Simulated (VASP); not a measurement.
# States at the faces of SiC(110)

A slab of SiC with (110) faces, 18 atoms in 9 layers, relaxed. Computed with PBE in VASP (a plane-wave cutoff of 440 eV and 8 × 6 × 1 k-points). The map gives the density of states of the atoms at each height, an atom.

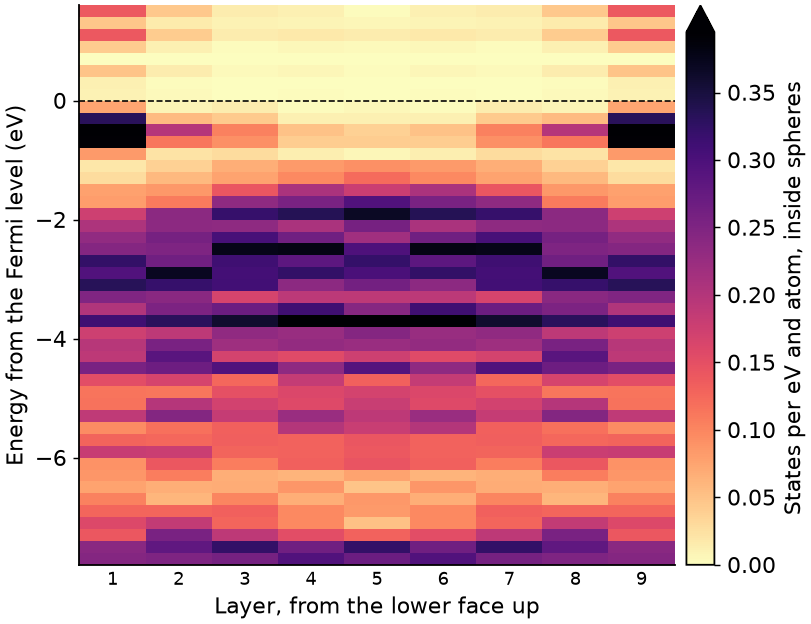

The slab's gap is 0.23 eV, that of the bulk crystal 1.60 eV in the same calculation: the faces bring states into the gap. PBE gaps are as a rule too small.

Measured cost: 82 s on 4 MPI ranks of Intel Xeon 6975P-C (Granite Rapids), shared host (VASP, SCF and bands, PBE, SiC, 18 atoms, k-mesh 8×6×1, cutoff 440 eV).
